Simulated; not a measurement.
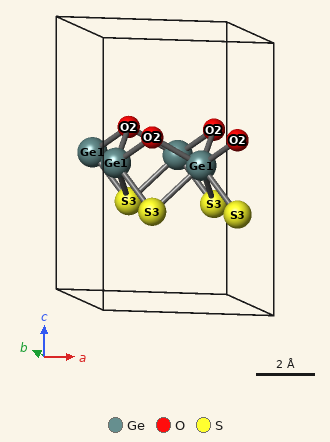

Figure 1. The input geometry (ball-and-stick view of the 2 × 2 repeat of the cell, with the vacuum cut short, seen slightly off an axis; atoms are numbered from 1 in the order of the input). Near neighbours in the crystal (not all of them lie inside the picture): Ge has 3 O at 2.07 Å and 3 S at 2.38 Å; O has 3 Ge at 2.07 Å; S has 3 Ge at 2.38 Å.

GeSO: single-point calculation (part 1 of 2)

System: GeSO (slab, 3 atoms in the cell).
Method: DFT, HSE06, plane waves, PAW, no spin polarisation (unnamed code).

The geometry comes from this level: r2SCAN. Figures and captions count atoms from 1; the log counts them from 0 in places.

**What the program printed**
```
Warning: output.stress: scf.convergence.dr2_threshold = 1e-7 eV (the SCF's general default) is looser than the 3e-10 eV advised for a printed stress (1e-10 eV for each atom of the cell: 3). What an SCF threshold leaves in a stress goes as its square root, and in the free energy as the threshold itself, and one threshold admits the most on a small cell: of the crystals measured, under no hybrid functional and no lock of the moments, on runs that ended without the residual-converged pass, on stresses that held no estimate of that error, the worst erred by over 100 MPa in a component at 1e-7 eV an atom and by under 5 at 1e-10. Set scf.convergence.dr2_threshold to 3e-10 eV or tighter. The threshold is an SCF's pass mark: one that does not reach it within its budget of iterations ends unconverged, or closes short of it on a stop that the run arms, and scf.convergence.dr2_threshold's page says what that costs each kind of run
Warning: output.stress: scf.exx.energy_threshold = 1e-6 eV is looser than the 3e-8 eV advised for a stress under a hybrid functional (1e-8 eV for each atom of the cell: 3). Every SCF of the exchange loop can meet its threshold on dr2 while the loop round them stops early: no threshold on dr2 bounds what that leaves in the stress. Set scf.exx.energy_threshold to 3e-8 eV or tighter. The threshold is the loop's pass mark: a loop that does not reach it within its budget of cycles ends unconverged, and scf.exx.energy_threshold's page has the law
scf.n_extra_bands = 4 over 13 filled bands (N_el = 26.0): the run solves 17 bands
Engine: dft, x86_64-unknown-linux-gnu
Pseudopotentials: kind: paw
Pseudopotential: Ge, paw, valence charge 14, recommended cutoff 420 eV (normal), Ge.paw
Pseudopotential: O, paw, valence charge 6, recommended cutoff 420 eV (normal), O.paw
Pseudopotential: S, paw, valence charge 6, recommended cutoff 420 eV (normal), S.paw
Functional definition: HSE06
  parameter a = 0.25
  parameter omega = 0.11/bohr
  exchange = pbe_x - a*pbe_x_sr(omega) + a*exact_x_sr(omega)
  correlation = pbe_c
Crystal: 3 atoms, lattice volume = 239.677 Å³
Basis set: ecut = 420 eV, 4657 PW (Γ), exchange–correlation on 48×48×400 points (8 copies of the dense FFT grid, shifted against one another)
Bands: 17, of which v1, the nominal top of the filled ones, is band 13 counted from 1 (12 counted from 0)
Symmetry: 6 space group operations
Space group: P3m1 (ITA 156), of the structure as read, at distance tolerance 6.2e-5 Å
k-points: 7 of 36 (time reversal used)
Non-local potential: Ge, projectors of the file, l = 0: 2, l = 1: 2, l = 2: 3, l = 3: 1
Non-local potential: O, projectors of the file, l = 0: 2, l = 1: 2, l = 2: 1
Non-local potential: S, projectors of the file, l = 0: 2, l = 1: 2, l = 2: 2
PAW form: soft (Blöchl's): semilocal exchange-correlation on the pseudo side does not see the compensation charge
PAW frozen core: Ge, regenerated for the run's functional, and the local potential with it (the file was generated under x = pbe(κ = 0.804, μ = 0.2195149727645171), c = pbe(β = 0.06672455060314922))
PAW frozen core: O, regenerated for the run's functional, and the local potential with it (the file was generated under x = pbe(κ = 0.804, μ = 0.2195149727645171), c = pbe(β = 0.06672455060314922))
PAW frozen core: S, regenerated for the run's functional, and the local potential with it (the file was generated under x = pbe(κ = 0.804, μ = 0.2195149727645171), c = pbe(β = 0.06672455060314922))
PAW one-centre angular grid: Ge, 590 points (default); XC on 64 Gauss nodes
PAW one-centre angular grid: O, 110 points (default); XC on 96 Gauss nodes
PAW one-centre angular grid: S, 110 points (default); XC on 64 Gauss nodes
Initial density: superposition of atomic densities (neutral atoms: chi_scale 0, normalization atom), corrected by the library's trained network
Initial wavefunctions: pseudopotential atomic-orbital guess
Functional: x = pbe(κ = 0.804, μ = 0.2195149727645171), c = pbe(β = 0.06672455060314922), warm-up for x = pbe(κ = 0.804, μ = 0.2195149727645171) + 0.25 (exact − pbe) at short range (hse, ω = 0.20786987370883472 Å⁻¹), c = pbe(β = 0.06672455060314922); HSE06 as pw.x's `hse` composes it (authors' and Libxc's form: `xc: wpbeh`)
SCF iter   1: F=—  HF=-5762.633514 eV  |F-HF|=—  |Δ(HF+E_count)|=         —  Δρ=6.95e-3  dr2=6.19e-1  ethr=1.77e-3  ⟨swp⟩=13.7  Hψ=628  notcnv=0
preconditioner: auto → none  [metal: Δε(μ)=0.000 eV  Ē_g=18.478 eV  σ=0.020 eV  W_gap=0.00  n_scr=16 (ndim 8)  ℏωp=12.2 eV  f_vac=0.789  D(μ)=1.39/eV (n_scr^D=8)  sad-step TF]
SCF iter   2: F=—  HF=-5762.586900 eV  |F-HF|=—  |Δ(HF+E_count)|=   4.66e-2  Δρ=3.58e-3  dr2=9.84e-2  ethr=1.77e-3  ⟨swp⟩=2.9  Hψ=244  notcnv=0  defer=1
SCF iter   3: F=—  HF=-5762.596620 eV  |F-HF|=—  |Δ(HF+E_count)|=   9.72e-3  Δρ=4.80e-3  dr2=2.85e-1  ethr=3.78e-4  ⟨swp⟩=5.7  Hψ=364  notcnv=0  defer=8  recentre
iter 4 solved again at ethr=2.63e-5 eV; its pass at ethr=3.78e-4 eV (dr2=6.84e-3 eV) is discarded
SCF iter   4: F=—  HF=-5762.569736 eV  |F-HF|=—  |Δ(HF+E_count)|=   2.69e-2  Δρ=1.21e-3  dr2=6.84e-3  ethr=2.63e-5  ⟨swp⟩=3.3  Hψ=560  notcnv=0  defer=5
SCF iter   5: F=—  HF=-5762.569794 eV  |F-HF|=—  |Δ(HF+E_count)|=   5.89e-5  Δρ=4.96e-4  dr2=4.93e-4  ethr=2.63e-5  ⟨swp⟩=4.7  Hψ=310  notcnv=0  defer=6
SCF iter   6: F=—  HF=-5762.569796 eV  |F-HF|=—  |Δ(HF+E_count)|=   1.83e-6  Δρ=2.07e-4  dr2=3.11e-4  ethr=1.90e-6  ⟨swp⟩=3.9  Hψ=279  notcnv=0  defer=3
SCF iter   7: F=—  HF=-5762.569828 eV  |F-HF|=—  |Δ(HF+E_count)|=   3.14e-5  Δρ=2.07e-4  dr2=2.88e-4  ethr=1.20e-6  ⟨swp⟩=3.4  Hψ=262  notcnv=0  defer=3
SCF iter   8: F=—  HF=-5762.569806 eV  |F-HF|=—  |Δ(HF+E_count)|=   2.14e-5  Δρ=1.10e-4  dr2=7.90e-5  ethr=1.11e-6  ⟨swp⟩=2.3  Hψ=219  notcnv=0  defer=3
SCF iter   9: F=—  HF=-5762.569800 eV  |F-HF|=—  |Δ(HF+E_count)|=   6.64e-6  Δρ=2.03e-5  dr2=1.66e-6  ethr=3.04e-7  ⟨swp⟩=2.9  Hψ=232  notcnv=0  defer=4
SCF iter  10: F=—  HF=-5762.569800 eV  |F-HF|=—  |Δ(HF+E_count)|=   5.81e-7  Δρ=7.43e-6  dr2=1.38e-7  ethr=6.40e-9  ⟨swp⟩=4.4  Hψ=328  notcnv=0  defer=2
SCF iter  11: F=—  HF=-5762.569800 eV  |F-HF|=—  |Δ(HF+E_count)|=  9.59e-10  Δρ=2.57e-6  dr2=9.53e-8  ethr=5.31e-10  ⟨swp⟩=3.7  Hψ=266  notcnv=0  defer=1
SCF iter  12: F=—  HF=-5762.569800 eV  |F-HF|=—  |Δ(HF+E_count)|=   1.42e-8  Δρ=1.25e-6  dr2=1.76e-8  ethr=3.67e-10  ⟨swp⟩=3.0  Hψ=228  notcnv=0  defer=1
SCF iter  13: F=—  HF=-5762.569800 eV  |F-HF|=—  |Δ(HF+E_count)|=  6.26e-10  Δρ=4.37e-7  dr2=1.26e-9  ethr=6.76e-11  ⟨swp⟩=2.6  Hψ=220  notcnv=0  defer=1
SCF iter  14: F=-5762.569800 eV  HF=-5762.569800 eV  |F-HF|=2.16e-10  |Δ(HF+E_count)|=  3.32e-10  Δρ=1.84e-7  dr2=1.50e-10  ethr=4.86e-12  ⟨swp⟩=3.4  Hψ=235  notcnv=0  defer=1
SCF 1 converged in 14 iterations: F = -5762.569800 eV  dr2 = 1.50e-10
  greatest PAW one-centre occupation: 0.999 electrons in one spin orbital (limit 2), on the Ge atom at site 0 (counted from 0), in its partial waves of l = 2
Initial density: handed on by an earlier stage of this run
Initial wavefunctions: those handed on with the density
Functional: x = pbe(κ = 0.804, μ = 0.2195149727645171) + 0.25 (exact − pbe) at short range (hse, ω = 0.20786987370883472 Å⁻¹), c = pbe(β = 0.06672455060314922); HSE06 as pw.x's `hse` composes it (authors' and Libxc's form: `xc: wpbeh`)
Exchange kernel: α = 0.2500, screened, ω = 0.2079 Å⁻¹, Wigner–Seitz truncation, v(0) = 1043.6672 eV·Å³, q-mesh 6×6×1, nearest image of the exchange supercell L = 18.53 Å, pair-density grid 15×15×144, without the augmentation charges, whose exchange is taken in its separable form by FFT convolution over the k-point mesh (sized by the pseudopotential files, 18×18×200 at the most)
Frozen-core exchange: fock
iter 1 solved again at ethr=1.31e-4 eV; its pass at ethr=1.00e-1 eV (dr2=3.40e-2 eV) is discarded
SCF iter   1: F=—  HF=-5763.398966 eV  |F-HF|=—  |Δ(HF+E_count)|=         —  Δρ=5.27e-3  dr2=3.92e-2  ethr=1.31e-4  ⟨swp⟩=7.4  Hψ=667  notcnv=1
preconditioner: auto → none  [metal: Δε(μ)=0.000 eV  Ē_g=11.539 eV  σ=0.020 eV  W_gap=0.00  n_scr=16 (ndim 8)  ℏωp=9.0 eV  f_vac=0.790  D(μ)=1.39/eV (n_scr^D=8)]
SCF iter   2: F=—  HF=-5763.396754 eV  |F-HF|=—  |Δ(HF+E_count)|=   2.21e-3  Δρ=2.71e-3  dr2=8.64e-3  ethr=1.31e-4  ⟨swp⟩=4.1  Hψ=330  notcnv=0  defer=3
SCF iter   3: F=—  HF=-5763.397701 eV  |F-HF|=—  |Δ(HF+E_count)|=   9.47e-4  Δρ=1.66e-3  dr2=2.11e-2  ethr=3.17e-5  ⟨swp⟩=5.1  Hψ=340  notcnv=0  defer=4
SCF iter   4: F=—  HF=-5763.395531 eV  |F-HF|=—  |Δ(HF+E_count)|=   2.17e-3  Δρ=1.00e-3  dr2=8.15e-3  ethr=3.17e-5  ⟨swp⟩=5.4  Hψ=328  notcnv=0  defer=4
SCF iter   5: F=—  HF=-5763.394329 eV  |F-HF|=—  |Δ(HF+E_count)|=   1.20e-3  Δρ=3.97e-4  dr2=5.64e-4  ethr=3.08e-5  ⟨swp⟩=4.0  Hψ=273  notcnv=0  defer=3
SCF iter   6: F=—  HF=-5763.394268 eV  |F-HF|=—  |Δ(HF+E_count)|=   6.06e-5  Δρ=9.00e-5  dr2=1.39e-5  ethr=2.11e-6  ⟨swp⟩=3.7  Hψ=242  notcnv=0  defer=2
SCF iter   7: F=-5763.394269 eV  HF=-5763.394270 eV  |F-HF|=1.14e-6  |Δ(HF+E_count)|=   2.33e-6  Δρ=2.44e-5  dr2=8.64e-7  ethr=4.92e-8  ⟨swp⟩=4.4  Hψ=340  notcnv=0  defer=2
SCF 2 stopped early in 7 iterations: F = -5763.394269 eV  dr2 = 8.64e-7
  Residual-converged pass: ⟨swp⟩=5.7  Hψ=443  notcnv=0  max |occ|·‖R‖ = 6.6e-6 eV (tolerance 6.7e-6 eV)  dr2=8.50e-7  dr2_onsite=5.65e-7  max |Δocc| = 2.2e-8
hybrid outer 1: dexx = +1.502e-2 eV, tail = 4.24e-5 eV
Exchange kernel: α = 0.2500, screened, ω = 0.2079 Å⁻¹, Wigner–Seitz truncation, v(0) = 1043.6672 eV·Å³, q-mesh 6×6×1, nearest image of the exchange supercell L = 18.53 Å, pair-density grid 15×15×144, without the augmentation charges, whose exchange is taken in its separable form by FFT convolution over the k-point mesh (sized by the pseudopotential files, 18×18×200 at the most)
Frozen-core exchange: fock
SCF iter   1: F=—  HF=-5763.394441 eV  |F-HF|=—  |Δ(HF+E_count)|=         —  Δρ=2.61e-5  dr2=7.86e-7  ethr=8.15e-7  ⟨swp⟩=6.6  Hψ=298  notcnv=0
preconditioner: auto → none  [insulator: Δε(μ)=0.746 eV  Ē_g=11.517 eV  σ=0.020 eV  W_gap=0.50  n_scr=16 (ndim 8)  ℏωp=9.0 eV  f_vac=0.791  D(μ)=1.39/eV (n_scr^D=8)]
SCF iter   2: F=—  HF=-5763.394442 eV  |F-HF|=—  |Δ(HF+E_count)|=   1.09e-6  Δρ=1.93e-5  dr2=2.18e-6  ethr=2.92e-9  ⟨swp⟩=4.1  Hψ=391  notcnv=0
SCF iter   3: F=—  HF=-5763.394442 eV  |F-HF|=—  |Δ(HF+E_count)|=   5.46e-8  Δρ=1.13e-5  dr2=1.50e-6  ethr=2.92e-9  ⟨swp⟩=3.9  Hψ=243  notcnv=0
SCF iter   4: F=—  HF=-5763.394442 eV  |F-HF|=—  |Δ(HF+E_count)|=   2.22e-7  Δρ=5.62e-6  dr2=1.55e-7  ethr=2.92e-9  ⟨swp⟩=2.9  Hψ=224  notcnv=0
SCF iter   5: F=—  HF=-5763.394442 eV  |F-HF|=—  |Δ(HF+E_count)|=   1.91e-8  Δρ=2.14e-6  dr2=2.91e-8  ethr=5.83e-10  ⟨swp⟩=2.7  Hψ=237  notcnv=0  defer=2
SCF iter   6: F=-5763.394442 eV  HF=-5763.394442 eV  |F-HF|=6.58e-10  |Δ(HF+E_count)|=   4.86e-9  Δρ=6.44e-7  dr2=6.72e-10  ethr=1.09e-10  ⟨swp⟩=4.1  Hψ=267  notcnv=0  defer=2
SCF 3 converged in 6 iterations: F = -5763.394442 eV  dr2 = 6.72e-10
  Residual-converged pass: ⟨swp⟩=6.4  Hψ=491  notcnv=0  max |occ|·‖R‖ = 2.4e-7 eV (tolerance 2.7e-7 eV)  dr2=7.27e-10  dr2_onsite=4.06e-10  max |Δocc| = 5.5e-11
hybrid outer 2: dexx = +4.989e-7 eV, tail = 1.93e-8 eV, Δε = 5.13e-3 eV (about 1.45e-4 eV left of the loop's levels), ΔF = 2.27e-2 eV/Å (tail 2.92e-3)
Exchange kernel: α = 0.2500, screened, ω = 0.2079 Å⁻¹, Wigner–Seitz truncation, v(0) = 1043.6672 eV·Å³, q-mesh 6×6×1, nearest image of the exchange supercell L = 18.53 Å, pair-density grid 15×15×144, without the augmentation charges, whose exchange is taken in its separable form by FFT convolution over the k-point mesh (sized by the pseudopotential files, 18×18×200 at the most)
Frozen-core exchange: fock
SCF iter   1: F=—  HF=-5763.394442 eV  |F-HF|=—  |Δ(HF+E_count)|=         —  Δρ=1.46e-6  dr2=3.08e-9  ethr=3.71e-10  ⟨swp⟩=7.3  Hψ=326  notcnv=0
SCF iter   2: F=—  HF=-5763.394442 eV  |F-HF|=—  |Δ(HF+E_count)|=  3.73e-11  Δρ=8.80e-7  dr2=7.63e-9  ethr=1.17e-11  ⟨swp⟩=3.4  Hψ=303  notcnv=0
SCF iter   3: F=—  HF=-5763.394442 eV  |F-HF|=—  |Δ(HF+E_count)|=  4.37e-11  Δρ=8.13e-7  dr2=5.63e-9  ethr=1.17e-11  ⟨swp⟩=3.9  Hψ=249  notcnv=0
SCF iter   4: F=-5763.394442 eV  HF=-5763.394442 eV  |F-HF|=8.71e-10  |Δ(HF+E_count)|=  7.82e-10  Δρ=3.89e-7  dr2=9.49e-10  ethr=1.17e-11  ⟨swp⟩=2.1  Hψ=216  notcnv=0
SCF 4 converged in 4 iterations: F = -5763.394442 eV  dr2 = 9.49e-10
  Residual-converged pass: ⟨swp⟩=5.7  Hψ=373  notcnv=0  max |occ|·‖R‖ = 2.2e-7 eV (tolerance 2.7e-7 eV)  dr2=8.83e-10  dr2_onsite=3.67e-11  max |Δocc| = 7.0e-12
```

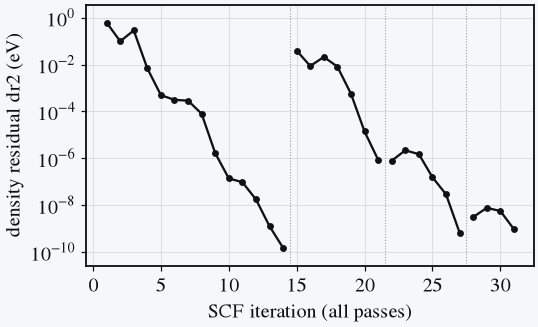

Figure 2. Convergence of the self-consistent field: density residual dr2 against the SCF iteration. The run starts with a semilocal functional; after that each stretch between dotted lines is one SCF of the hybrid functional between two exact rebuilds of the exchange operator by the outer loop. Early passes are stopped at a loose threshold. The passes take 14, 7, 6 and 4 iterations.

Cost: the HSE06 single point behind this (3 atoms in its input) needed 73 s of wall time on 4 threads of Intel Xeon Platinum 8488C (Sapphire Rapids), with a peak memory of 1.8 GiB. Command: `dft run input.yaml --threads 4 --pin off --max-ram 5529MiB --backend cpu --events-out ev --progress --plain --runs-dir out`. The host was shared, so the time is rough. The unnamed code was a development build.
